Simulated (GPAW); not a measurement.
# free-standing square Eu monolayer, spacing 3.42 A: a ladder in the plane-wave cutoff

Two starts of free-standing square Eu monolayer, spacing 3.42 A are run at each rung of the plane-wave cutoff. Which rung is enough?

Program: GPAW 26.7.0. Level of theory: PBE with U = 4.8 eV on Eu f; plane waves with GPAW's PAW setups, scalar-relativistic. Results are calculated unless marked as measured.

### Step 1. Starting point

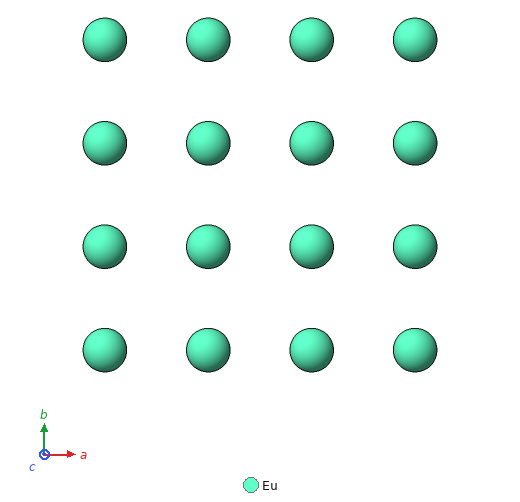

Start, viewed from above; europium green. 3×3×1 cells are drawn. Some periodic images of atoms are drawn too.

The cell holds 1 atom: 1 Eu. Cell: a = 3.420 Å, b = 3.420 Å, c = 14.000 Å, α = 90.0°, β = 90.0°, γ = 90.0°. model lattice. Vacuum lies along c.

### Step 2. Rung 1 (250 eV), start ferro +

The ladder starts at a low cutoff and climbs, to see from where on the results stand still.

order1.py reads:

```python
import json
import numpy as np
from ase import Atoms
from ase.parallel import paropen, parprint
from gpaw import GPAW

atoms = Atoms(['Eu'],
    cell=[[3.42, 0.0, 0.0],
         [0.0, 3.42, 0.0],
         [0.0, 0.0, 14.0]],
    scaled_positions=[[0.0, 0.0, 0.5]],
    pbc=True,
    magmoms=[7.0])
atoms.calc = GPAW(mode={'name': 'pw', 'ecut': 250},
    xc='PBE',
    kpts={'size': (8, 8, 1), 'gamma': True},
    occupations={'name': 'fermi-dirac', 'width': 0.05},
    convergence={'density': 1e-05, 'energy': 1e-05},
    maxiter=200,
    eigensolver='davidson',
    setups={'Eu': ':f,4.8'},
    symmetry={'tolerance': 1e-4},
    txt='order1.txt')
e = atoms.get_potential_energy(force_consistent=True)
res = {'free_energy': e, 'energy_sigma0': atoms.get_potential_energy(), 'fermi_energy': atoms.calc.get_fermi_level()}
res['moments'] = atoms.get_magnetic_moments().tolist()
res['total'] = atoms.get_magnetic_moment()
parprint('site moments (muB):', np.round(res['moments'], 3))
parprint(f"total moment: {res['total']:.3f} muB")
parprint(f'free energy: {e:.6f} eV')
atoms.calc.write('order1.gpw')
with paropen('results.json', 'w') as f:
    json.dump(res, f)
```

Run with:

```sh
$ OMP_NUM_THREADS=1 python3 order1.py > order1.log
```

Log:

```text
site moments (muB): [6.903]
total moment: 7.967 muB
free energy: -8.270737 eV

--- order1.txt ---
Input parameters:
  mode=PW(ecut=250),
  convergence={'density': 1e-05, 'energy': 1e-05},
  eigensolver=Davidson(niter=2),
  kpts=MonkhorstPack(size=(8, 8, 1), gamma=True),
  maxiter=200,
  occupations=Occupations(name='fermi-dirac', width=0.05),
  setups={'Eu': ':f,4.8'},
  symmetry=Symmetry(tolerance=0.0001),
  xc=XC(name='PBE')

Diagonalizing LCAO Hamiltonian
Converting LCAO to pw mode
   .-------.
  /|       |
 * |       |
 | |       |
 | |       |
 | |       |
 | |       |
 | |       |
 | |       |
 | |       |
 Eu|       |
 | |       |
 | |       |
 | |       |
 | |       |
 | |       |
 | |       |
 | .-------.
 |/       /
 *-------*

Atoms  # Å, Bohr magnetons
|   | symbol |        x |        y |        z |    initial magnetic moments |
|---|--------|----------|----------|----------|-----------------------------|
| 0 |     Eu | 0.000000 | 0.000000 | 7.000000 | ( 0.0000,  0.0000,  7.0000) |

Unit cell  # Å
| periodic |        x |        y |         z |   lengths |    angles |
|----------|----------|----------|-----------|-----------|-----------|
|      yes | 3.420000 | 0.000000 |  0.000000 |  3.420000 | 90.000000 |
|      yes | 0.000000 | 3.420000 |  0.000000 |  3.420000 | 90.000000 |
|      yes | 0.000000 | 0.000000 | 14.000000 | 14.000000 | 90.000000 |

Number of symmetries: 16

BZ-sampling:
  Number of BZ points: 64
  Number of IBZ points: 15

  Monkhorst-Pack size: [8, 8, 1]
  Monkhorst-Pack shift: [0.0625, 0.0625, 0.0]

Plane wave coefficients: 1483
Cutoff: 250.0 eV

Spin-components: 2 (collinear spins)
Bands:           19
Projectors:      8
Spin-degeneracy: 1
Datatype:        complex128

Parallelization:
  kpt:    1
  domain: 1
  band:   1

Density:
  Valence electrons: 17.0
  Components: 2
  Grid points: [14 14 54]
  Charge: 0.0  # |e|

Potential:
  Grid points: [14 14 54]

[... setups left out ...]
Reference energy: -295080.811612  # eV

eigensolver:
  Davidson
  Converge bands: occupied
  niter=2

density mixing:
  MSR1-Mixer
  Pratt-step length: 0.05
  Maximum mixing coefficient: 0.75
  Old densities: 10
  SVD Regularization: 0.005
  Good broyden scale: 1.0
  Trust region scale: 1.0
  Backstep threshold: 4.0
  History deletion threshold: 6.0
  Fourier metric: weight=20.0, sigma=0.015

occupation numbers:
  Fermi-Dirac:
    width: 0.0500  # eV

poisson solver:
  ecut: 2000.0  # eV

xc functional:
  name: PBE with 2 nearest neighbor stencil

convergence criteria:
- Maximum integral of absolute [dens]ity change: 1e-05 electrons / valence electron
- Maximum [total energy] change in last 3 cyles: 1e-05 eV / valence electron
- Maximum integral of absolute [eigenst]ate change: 4e-08 eV^2 / valence electron
maximum number of iterations: 200

SCF iterations
|iter     |      energy | eigst |  dens |  magmom |
|---------|-------------|-------|-------|---------|
|iter:   1|       0s |   -8.330766 | -0.78 |       |  +7.0164|
|iter:   2|       0s |   -8.312540 | -2.21 | -1.15 |  +7.0298|
|iter:   3|       1s |   -8.272498 | -2.11 | -1.18 |  +7.3691|
|iter:   4|       1s |   -8.254919 | -1.76 | -1.44 |  +7.4434|
|iter:   5|       2s |   -8.244094 | -2.79 | -1.71 |  +7.5155|
|iter:   6|       2s |   -8.250896 | -3.42 | -1.89 |  +7.6248|
|iter:   7|       3s |   -8.259392 | -3.38 | -1.99 |  +7.8496|
|iter:   8|       4s |   -8.260112 | -3.85 | -2.38 |  +7.8957|
|iter:   9|       4s |   -8.260190 | -3.95 | -2.71 |  +7.9643|
|iter:  10|       5s |   -8.260253c| -4.49 | -3.08 |  +7.9655|
|iter:  11|       5s |   -8.260278c| -4.93 | -3.46 |  +7.9656|
|iter:  12|       6s |   -8.260280c| -5.32 | -4.04 |  +7.9664|
|iter:  13|       6s |   -8.260280c| -5.70 | -4.60 |  +7.9667|
|iter:  14|       7s |   -8.260281c| -6.12 | -4.91 |  +7.9666|
|iter:  15|       7s |   -8.260280c| -6.47 | -5.28c|  +7.9667|
|iter:  16|       8s |   -8.260280c| -6.81 | -5.73c|  +7.9667|
|iter:  17|       9s |   -8.260280c| -7.15 | -6.04c|  +7.9667|
|iter:  18|       9s |   -8.260280c| -7.46c| -6.46c|  +7.9667|

Converged in 18 steps
Energy contributions relative to reference atoms: (reference = -295080.811612)

Energy contributions:
  Kinetic:          41.623029
  Coulomb:         -34.580263
  Zero:              0.351437
  External:          0.000000
  Xc:              -15.644026
  Entropy:          -0.020914
  Spinorbit:         0.000000
  ----------------------------
  Free energy:      -8.270737
  Extrapolated:     -8.260280

dipole moment: (-18.793386, -18.793386, -0.000001)  # |e|*Ang

Total magnetic moment: (0.000000, 0.000000, 7.966706)

Local magnetic moments
|        x |        y |        z |
|----------|----------|----------|
| 0.000000 | 0.000000 | 6.903415 |  # Eu   0

Fermi level: -0.356
Eigenvalues  # (at kpt = [0.000, 0.000, 0.000])
| band index |      eig [eV] | occ [0-1] |      eig [eV] | occ [0-1] |
|------------|---------------|-----------|---------------|-----------|
|          0 |       -41.732 |     1.000 |       -38.473 |     1.000 |
|        ... |               |           |               |           |
|          2 |       -20.268 |     1.000 |       -17.717 |     1.000 |
|          3 |       -20.268 |     1.000 |       -17.717 |     1.000 |
|          4 |        -3.794 |     1.000 |        -2.594 |     1.000 |
|          5 |        -2.325 |     1.000 |         0.433 |     0.000 |
|          6 |        -2.319 |     1.000 |         0.645 |     0.000 |
|          7 |        -2.229 |     1.000 |         0.747 |     0.000 |
|          8 |        -2.229 |     1.000 |         2.539 |     0.000 |
|          9 |        -2.167 |     1.000 |         3.589 |     0.000 |
|         10 |        -2.135 |     1.000 |         4.909 |     0.000 |
|         11 |        -2.135 |     1.000 |         5.093 |     0.000 |
|         12 |        -0.639 |     0.997 |         5.093 |     0.000 |
|         13 |        -0.360 |     0.517 |         6.414 |     0.000 |
|         14 |        -0.153 |     0.017 |         6.673 |     0.000 |
|         15 |         2.226 |     0.000 |         7.049 |     0.000 |
|         16 |         3.155 |     0.000 |         7.080 |     0.000 |
|        ... |               |           |               |           |
|         18 |         3.709 |     0.000 |         7.384 |     0.000 |

No gap
No difference between direct/indirect transitions
```

It took 12 s on 1 MPI rank of Intel Xeon 6975P-C (Granite Rapids), shared host; peak memory 0.18 GiB.

Spin moment in the augmentation sphere by atom:

```tsv
atom	spin moment in the augmentation sphere (μB)
Eu1	6.90
```

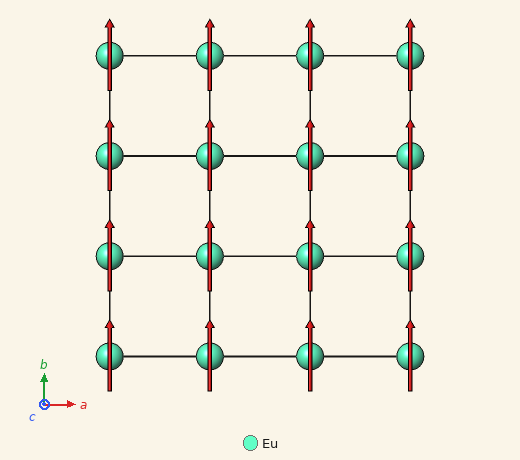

Spin moment in the augmentation sphere as arrows, the longest 6.90 μB. Up and down stand for the sign. Arrows give size and sign along the axis of quantisation, drawn up and down the page. 3×3×1 cells are drawn. Some periodic images of atoms are drawn too.

Numbers from this step:

```
magnetization : 7.967 μB
final state   : ferromagnetic
```

After 18 cycles the largest moment stands at 6.90 μB.

### Step 3. Rung 1 (250 eV), start antiferro q=(0,1/2,0) +-

The second start gives the energy difference between the two end states, the quantity that is followed up the ladder. Its q is in fractions of the reciprocal vectors of the first run's cell.

order2.py is the script of step 2 with these lines changed:

```diff
@@ -6,12 +6,13 @@
 
-atoms = Atoms(['Eu'],
+atoms = Atoms(['Eu', 'Eu'],
     cell=[[3.42, 0.0, 0.0],
-         [0.0, 3.42, 0.0],
+         [0.0, 6.84, 0.0],
          [0.0, 0.0, 14.0]],
-    scaled_positions=[[0.0, 0.0, 0.5]],
+    scaled_positions=[[0.0, 0.0, 0.5],
+         [0.0, 0.5, 0.5]],
     pbc=True,
-    magmoms=[7.0])
+    magmoms=[7.0, -7.0])
 atoms.calc = GPAW(mode={'name': 'pw', 'ecut': 250},
     xc='PBE',
-    kpts={'size': (8, 8, 1), 'gamma': True},
+    kpts={'size': (8, 4, 1), 'gamma': True},
     occupations={'name': 'fermi-dirac', 'width': 0.05},
@@ -22,3 +23,3 @@
     symmetry={'tolerance': 1e-4},
-    txt='order1.txt')
+    txt='order2.txt')
 e = atoms.get_potential_energy(force_consistent=True)
@@ -30,3 +31,3 @@
 parprint(f'free energy: {e:.6f} eV')
-atoms.calc.write('order1.gpw')
+atoms.calc.write('order2.gpw')
 with paropen('results.json', 'w') as f:
```

Run with:

```sh
$ OMP_NUM_THREADS=1 python3 order2.py > order2.log
```

Log:

```text
site moments (muB): [ 6.822 -6.822]
total moment: 0.001 muB
free energy: -16.409964 eV

--- order2.txt ---
Input parameters:
  mode=PW(ecut=250),
  convergence={'density': 1e-05, 'energy': 1e-05},
  eigensolver=Davidson(niter=2),
  kpts=MonkhorstPack(size=(8, 4, 1), gamma=True),
  maxiter=200,
  occupations=Occupations(name='fermi-dirac', width=0.05),
  setups={'Eu': ':f,4.8'},
  symmetry=Symmetry(tolerance=0.0001),
  xc=XC(name='PBE')

Diagonalizing LCAO Hamiltonian
Converting LCAO to pw mode
     .-------.
    /|       |
   / |       |
  /  |       |
 *   |       |
 |   |       |
 |   |       |
 |   |       |
 |   |       |
 |   |       |
 | Eu|       |
 |   |       |
 Eu  |       |
 |   |       |
 |   |       |
 |   |       |
 |   |       |
 |   .-------.
 |  /       /
 | /       /
 |/       /
 *-------*

Atoms  # Å, Bohr magnetons
|   | symbol |        x |        y |        z |    initial magnetic moments |
|---|--------|----------|----------|----------|-----------------------------|
| 0 |     Eu | 0.000000 | 0.000000 | 7.000000 | ( 0.0000,  0.0000,  7.0000) |
| 1 |     Eu | 0.000000 | 3.420000 | 7.000000 | ( 0.0000,  0.0000, -7.0000) |

Number of symmetries: 8

BZ-sampling:
  Number of BZ points: 32
  Number of IBZ points: 15

  Monkhorst-Pack size: [8, 4, 1]
  Monkhorst-Pack shift: [0.0625, 0.125, 0.0]

Plane wave coefficients: 2966
Cutoff: 250.0 eV

Spin-components: 2 (collinear spins)
Bands:           25
Projectors:      16
Spin-degeneracy: 1
Datatype:        complex128

Parallelization:
  kpt:    1
  domain: 1
  band:   1

Density:
  Valence electrons: 34.0
  Components: 2
  Grid points: [14 25 54]
[...]
|iter:  22|      28s |  -16.391008c| -6.85 | -6.46c|  +0.0006|
|iter:  23|      29s |  -16.391008c| -7.14 | -6.41c|  +0.0006|
|iter:  24|      30s |  -16.391008c| -7.38 | -6.10c|  +0.0006|
|iter:  25|      32s |  -16.391008c| -7.65c| -6.64c|  +0.0006|

Converged in 25 steps
Energy contributions relative to reference atoms: (reference = -590161.623223)

Energy contributions:
  Kinetic:          87.744205
  Coulomb:         -73.556417
  Zero:              0.653133
  External:          0.000000
  Xc:              -31.212972
  Entropy:          -0.037912
  Spinorbit:         0.000000
  ----------------------------
  Free energy:     -16.409964
  Extrapolated:    -16.391008

dipole moment: (-37.581661, -37.581637, -0.000001)  # |e|*Ang

Total magnetic moment: (0.000000, 0.000000, 0.000560)

Local magnetic moments
|        x |        y |         z |
|----------|----------|-----------|
| 0.000000 | 0.000000 |  6.822342 |  # Eu   0
| 0.000000 | 0.000000 | -6.822348 |  # Eu   1

Fermi level: -0.080
Eigenvalues  # (at kpt = [0.000, 0.000, 0.000])
| band index |      eig [eV] | occ [0-1] |      eig [eV] | occ [0-1] |
|------------|---------------|-----------|---------------|-----------|
|          0 |       -41.438 |     1.000 |       -41.438 |     1.000 |
|        ... |               |           |               |           |
|         10 |        -2.002 |     1.000 |        -2.003 |     1.000 |
|         11 |        -1.982 |     1.000 |        -1.982 |     1.000 |
|         12 |        -1.961 |     1.000 |        -1.963 |     1.000 |
|         13 |        -1.928 |     1.000 |        -1.928 |     1.000 |
[...]
|         21 |         1.326 |     0.000 |         1.325 |     0.000 |
|         22 |         1.916 |     0.000 |         1.917 |     0.000 |
|         23 |         3.249 |     0.000 |         3.250 |     0.000 |
|         24 |         3.534 |     0.000 |         3.534 |     0.000 |

No gap
No difference between direct/indirect transitions
```

The job ended after 36 s (1 MPI rank; peak memory 0.23 GiB).

Spin moment in the augmentation sphere by atom:

```tsv
atom	spin moment in the augmentation sphere (μB)
Eu1	6.82
Eu2	-6.82
```

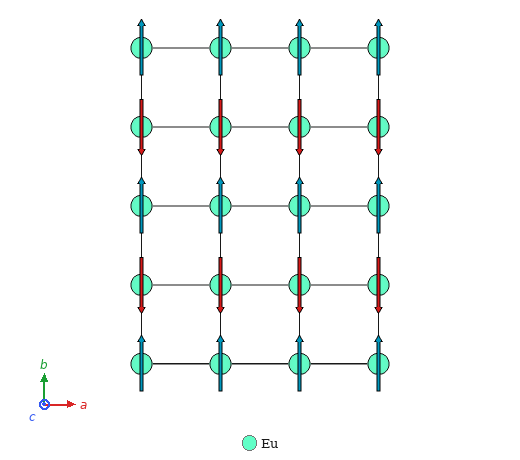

Spin moment in the augmentation sphere as arrows, the longest 6.82 μB. Up and down stand for the sign. Arrows give size and sign along the axis of quantisation, drawn up and down the page. The two directions have two colours. 3×2×1 cells are drawn. Some periodic images of atoms are drawn too.

This step gave:

- magnetization: 0 μB
- final state: antiferromagnetic

This start lies +65.8 meV a seeded atom from the first; its largest moment is 6.82 μB.

### Step 4. Rung 2 (325 eV), start ferro +

order1.py is the script of step 2 with these lines changed:

```diff
@@ -13,3 +13,3 @@
     magmoms=[7.0])
-atoms.calc = GPAW(mode={'name': 'pw', 'ecut': 250},
+atoms.calc = GPAW(mode={'name': 'pw', 'ecut': 325},
     xc='PBE',
```

Run with:

```sh
$ OMP_NUM_THREADS=1 python3 order1.py > order1.log
```

Log:

```text
site moments (muB): [6.903]
total moment: 7.966 muB
free energy: -8.439856 eV

--- order1.txt ---
Input parameters:
  mode=PW(ecut=325),
  convergence={'density': 1e-05, 'energy': 1e-05},
  eigensolver=Davidson(niter=2),
  kpts=MonkhorstPack(size=(8, 8, 1), gamma=True),
  maxiter=200,
  occupations=Occupations(name='fermi-dirac', width=0.05),
  setups={'Eu': ':f,4.8'},
  symmetry=Symmetry(tolerance=0.0001),
[...]
|          5 |        -2.331 |     1.000 |         0.429 |     0.000 |
[...]
|         14 |        -0.149 |     0.016 |         6.666 |     0.000 |
|         15 |         2.229 |     0.000 |         7.050 |     0.000 |
|         16 |         3.157 |     0.000 |         7.072 |     0.000 |
|        ... |               |           |               |           |
|         18 |         3.714 |     0.000 |         7.379 |     0.000 |

No gap
No difference between direct/indirect transitions


[key lines of the parts left out:]
Free energy:      -8.439856
Converged in 23 steps
dipole moment: (-18.792597, -18.792597, -0.000001)  # |e|*Ang
Fermi level: -0.354
```

Elapsed: 18 s, on 1 MPI rank; peak memory 0.2 GiB.

This step gave:

| Item | Value |
| --- | --- |
| magnetization | 7.966 μB |
| final state | ferromagnetic |
| largest moment | 6.903 μB |

The largest moment is that of rung 1, at 1.5 times its CPU time.

### Step 5. Rung 2 (325 eV), start antiferro q=(0,1/2,0) +-

order2.py is the script of step 3 with these lines changed:

```diff
@@ -14,3 +14,3 @@
     magmoms=[7.0, -7.0])
-atoms.calc = GPAW(mode={'name': 'pw', 'ecut': 250},
+atoms.calc = GPAW(mode={'name': 'pw', 'ecut': 325},
     xc='PBE',
```

Run with:

```sh
$ OMP_NUM_THREADS=1 python3 order2.py > order2.log
```

Log:

```text
site moments (muB): [ 6.822 -6.822]
total moment: -0.000 muB
free energy: -16.748842 eV

--- order2.txt ---
Input parameters:
  mode=PW(ecut=325),
  convergence={'density': 1e-05, 'energy': 1e-05},
  eigensolver=Davidson(niter=2),
  kpts=MonkhorstPack(size=(8, 4, 1), gamma=True),
  maxiter=200,
  occupations=Occupations(name='fermi-dirac', width=0.05),
  setups={'Eu': ':f,4.8'},
  symmetry=Symmetry(tolerance=0.0001),
[...]
|         12 |        -1.971 |     1.000 |        -1.971 |     1.000 |
|         13 |        -1.937 |     1.000 |        -1.937 |     1.000 |
[...]
|         21 |         1.322 |     0.000 |         1.322 |     0.000 |
|         22 |         1.919 |     0.000 |         1.919 |     0.000 |
|         23 |         3.243 |     0.000 |         3.240 |     0.000 |
|         24 |         3.538 |     0.000 |         3.537 |     0.000 |

No gap
No difference between direct/indirect transitions


[key lines of the parts left out:]
Free energy:     -16.748842
Converged in 36 steps
dipole moment: (-37.579953, -37.579953, -0.000001)  # |e|*Ang
Fermi level: -0.076
```

Wall time 68 s (1 MPI rank); peak memory 0.28 GiB.

Numbers from this step:

```yaml
magnetization: 0 μB
final_state: antiferromagnetic
largest_moment: 6.822 μB
```

This start lies +65.4 meV a seeded atom from the first, a change of -0.3 meV since rung 1; its largest moment is 6.82 μB.

### Step 6. Rung 3 (400 eV), start ferro +

order1.py is the script of step 4 with these lines changed:

```diff
@@ -13,3 +13,3 @@
     magmoms=[7.0])
-atoms.calc = GPAW(mode={'name': 'pw', 'ecut': 325},
+atoms.calc = GPAW(mode={'name': 'pw', 'ecut': 400},
     xc='PBE',
```

Run with:

```sh
$ OMP_NUM_THREADS=1 python3 order1.py > order1.log
```

Log:

```text
site moments (muB): [6.921]
total moment: 7.957 muB
free energy: -8.621615 eV

--- order1.txt ---
Input parameters:
  mode=PW(ecut=400),
  convergence={'density': 1e-05, 'energy': 1e-05},
  eigensolver=Davidson(niter=2),
  kpts=MonkhorstPack(size=(8, 8, 1), gamma=True),
  maxiter=200,
  occupations=Occupations(name='fermi-dirac', width=0.05),
  setups={'Eu': ':f,4.8'},
  symmetry=Symmetry(tolerance=0.0001),
[...]
|          5 |        -2.414 |     1.000 |         0.424 |     0.000 |
[...]
|         14 |        -0.144 |     0.015 |         6.621 |     0.000 |
|         15 |         2.236 |     0.000 |         7.019 |     0.000 |
|         16 |         3.161 |     0.000 |         7.019 |     0.000 |
|        ... |               |           |               |           |
|         18 |         3.725 |     0.000 |         7.319 |     0.000 |

No gap
No difference between direct/indirect transitions


[key lines of the parts left out:]
Free energy:      -8.621615
Converged in 23 steps
dipole moment: (-18.791713, -18.791713, -0.000001)  # |e|*Ang
Fermi level: -0.355
```

Run time: 21 s. Hardware: 1 MPI rank; peak memory 0.22 GiB.

This step gave:

```yaml
magnetization: 7.957 μB
final_state: ferromagnetic
largest_moment: 6.921 μB
```

The largest moment moves by +0.02 μB from rung 2, at 1.2 times its CPU time.

### Step 7. Rung 3 (400 eV), start antiferro q=(0,1/2,0) +-

order2.py is the script of step 5 with these lines changed:

```diff
@@ -14,3 +14,3 @@
     magmoms=[7.0, -7.0])
-atoms.calc = GPAW(mode={'name': 'pw', 'ecut': 325},
+atoms.calc = GPAW(mode={'name': 'pw', 'ecut': 400},
     xc='PBE',
```

Run with:

```sh
$ OMP_NUM_THREADS=1 python3 order2.py > order2.log
```

Log:

```text
site moments (muB): [ 6.842 -6.842]
total moment: -0.000 muB
free energy: -17.115736 eV

--- order2.txt ---
Input parameters:
  mode=PW(ecut=400),
  convergence={'density': 1e-05, 'energy': 1e-05},
  eigensolver=Davidson(niter=2),
  kpts=MonkhorstPack(size=(8, 4, 1), gamma=True),
  maxiter=200,
  occupations=Occupations(name='fermi-dirac', width=0.05),
  setups={'Eu': ':f,4.8'},
  symmetry=Symmetry(tolerance=0.0001),
[...]
|         12 |        -2.051 |     1.000 |        -2.051 |     1.000 |
|         13 |        -2.021 |     1.000 |        -2.021 |     1.000 |
[...]
|         21 |         1.318 |     0.000 |         1.318 |     0.000 |
|         22 |         1.924 |     0.000 |         1.924 |     0.000 |
|         23 |         2.724 |     0.000 |         2.545 |     0.000 |
|         24 |         3.243 |     0.000 |         3.247 |     0.000 |

No gap
No difference between direct/indirect transitions


[key lines of the parts left out:]
Free energy:     -17.115736
Converged in 43 steps
dipole moment: (-37.578771, -37.578771, -0.000001)  # |e|*Ang
Fermi level: -0.072
```

It took 95 s on 1 MPI rank; peak memory 0.33 GiB.

Numbers from this step:

* magnetization: 0 μB
* final state: antiferromagnetic
* largest moment: 6.842 μB

This start lies +63.7 meV a seeded atom from the first, a change of -1.7 meV since rung 2; its largest moment is 6.84 μB.

(Part 1 of 2 ends here.)

[Logs and program files are shortened in this print: banners, set-up blocks, solver, clock and traceback lines can be left out without a mark of their own.]

[Logs are printed without paths, hosts, clocks, repeated set-up lines and the standing remarks that a program may print on its own settings, such as how far it seeks lower states.]

[Hosts, paths, dates, database ids (printed as entryN), source tags and the programs' standing remarks are cut or masked in the printed files.]

[Where a cell is said to come from a database of computed structures, the database is the Materials Project.]
